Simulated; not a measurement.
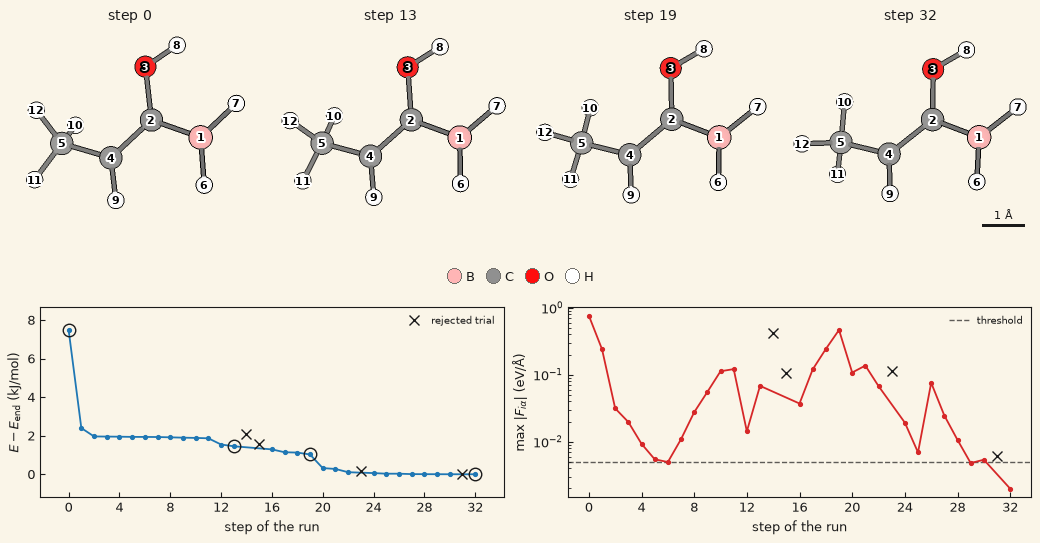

Frames of a relaxation of C3H7BO, marked on the history of the run. Style: ball-and-stick. Shown at a tilt.

The start comes from PBE-D4/def2-SVP.

These are results of an electronic-structure code, RKS PBE0-D4/def2-TZVP, not measurements. Settings: force threshold 0.005 eV/Å; at most 150 steps.

### What happens along the run?

The energy falls by 7.48 kJ/mol in 28 accepted moves (32 points after the start). Largest force component: 0.76 eV/Å at the start, 0.002 eV/Å at the end. The line search rejected the trial steps at points 14, 15, 23, 31 of the run, counted from 0. The forces were under the threshold at step 6 (counted from 0), but the run went on from there. H12 moves most after the best rigid fit: 0.89 Å. Largest moves by element: H 0.89 Å, O 0.29 Å, C 0.13 Å, B 0.04 Å. Near-neighbour distances that change, for instance: C2–C4 1.376 → 1.351 Å, C5–H10 1.112 → 1.089 Å, B1–H7 1.223 → 1.202 Å, B1–H6 1.215 → 1.194 Å. Bond angles that change, for instance: H10–C5–H12 104.9° → 108.8°, C2–C4–C5 123.3° → 125.8°, C4–C5–H11 112.9° → 110.6°. Among other motions, groups turn about C4–C5 by about 55°. From step 0 to 13: H12 moves most (0.31 Å), energy −6.03 kJ/mol. From step 13 to 19: H12 moves most (0.31 Å), energy −0.43 kJ/mol. From step 19 to 32: H atoms move most (0.27 Å), energy −1.03 kJ/mol.

```csv
step,"E − E(0), kJ/mol","largest force component, eV/Å",note
0,0.00,0.7613,
1,-5.08,0.2402,
2,-5.52,0.0314,
3,-5.52,0.0196,
4,-5.53,0.0093,
5,-5.54,0.0055,
6,-5.54,0.0050,
7,-5.55,0.0109,
8,-5.56,0.0275,
9,-5.58,0.0553,
10,-5.59,0.1125,
11,-5.61,0.1213,
12,-5.93,0.0143,
13,-6.03,0.0682,
15,-5.93,0.1046,rejected
16,-6.19,0.0371,
17,-6.34,0.1199,
18,-6.35,0.2426,
19,-6.45,0.4658,
20,-7.16,0.1078,
22,-7.37,0.0676,
23,-7.32,0.1147,rejected
24,-7.42,0.0192,
25,-7.45,0.0069,
26,-7.45,0.0757,
27,-7.47,0.0245,
29,-7.48,0.0048,
30,-7.48,0.0054,
31,-7.48,0.0061,rejected
32,-7.48,0.0020,
```

The PBE0-D4/def2-TZVP relaxation behind this (12 atoms in its input) needed 96 s on 4 threads of Arm Neoverse V1. The command was `dft run in.yaml --threads 4 --pin off --events-out ev --progress --plain --max-ram 10444MiB`. The host was shared, and the program was a development build.
